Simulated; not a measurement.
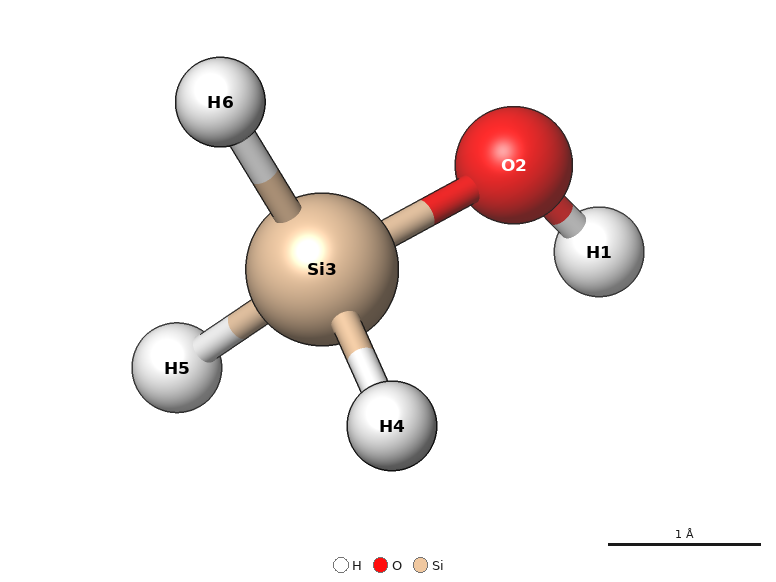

The atoms are numbered. The geometry was computed by an optimisation with PBE0-D4/def2-TZVP.

Which atoms are bonded, and how long are the bonds?

| bond | length (Å) |
| --- | --- |
| H1–O2 | 0.958 |
| O2–Si3 | 1.648 |
| Si3–H4 | 1.489 |
| Si3–H5 | 1.489 |
| Si3–H6 | 1.480 |

A run of the PBE0-D4/def2-TZVP relaxation behind this (6 atoms in its input) took 6.5 s (wall time) on 4 threads of Arm Neoverse N1. The host was shared, so the time is rough. The program was a development build.
